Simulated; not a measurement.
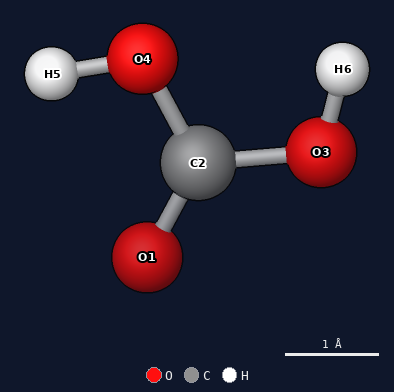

CH₂O₃, before the relaxation. A ball-and-stick model, seen at a tilt.

It is one of the separated products of a reaction.

Theory: RKS PBE0-D4/def2-TZVP.

Input file:
```yaml
crystal:
  periodic: [false, false, false]
  atoms:
    - {symbol: O, position_ang: [-0.655486, -0.581207, -1.016536]}
    - {symbol: C, position_ang: [-0.769790, 0.474956, -0.447008]}
    - {symbol: O, position_ang: [-1.653007, 1.390852, -0.831218]}
    - {symbol: O, position_ang: [-0.063971, 0.871400, 0.602630]}
    - {symbol: H, position_ang: [0.568483, 0.137969, 0.828513]}
    - {symbol: H, position_ang: [-1.583481, 2.151690, -0.242157]}
basis:
  gaussian: {orbitals: def2-TZVP}
hamiltonian: {xc: pbe0, dispersion: d4}
relax: {f_tol: 0.005, max_steps: 200}
```

Run as
```bash
dft run in.yaml --threads 4 --pin off --events-out ev --progress --plain --max-ram 9574MiB
```

What does the optimiser find from here?

Over 5 geometry steps the energy falls by 4.08 kJ/mol. The largest force component goes from 1.3 to 0.00091 eV/Å. The largest move after the best rigid fit is that of H5, 0.025 Å. By element the largest moves are H 0.025 Å, C 0.021 Å, O 0.011 Å. Near-neighbour distances that change, for instance: O4–H5 0.994 → 0.965 Å, C2–O4 1.326 → 1.348 Å, O1–C2 1.205 → 1.191 Å. Bond angles that change, for instance: O1–C2–O3 122.0° → 124.2°. Cost: 12 s on 4 threads of Arm Neoverse N1 (shared host).

History of the run:

```
step  E − E(0), kJ/mol  largest force component, eV/Å
   0              0.00                         1.3327
   1             -3.31                         0.7021
   2             -4.01                         0.1801
   3             -4.07                         0.0529
   4             -4.08                         0.0118
   5             -4.08                         0.0009
```

The structure at the end:

```xyz
6

O    -0.6472   -0.5867   -1.0125
C    -0.7756    0.4617   -0.4617
O    -1.6517    1.3942   -0.8241
O    -0.0613    0.8689    0.6068
H     0.5517    0.1549    0.8196
H    -1.5731    2.1527   -0.2338
```
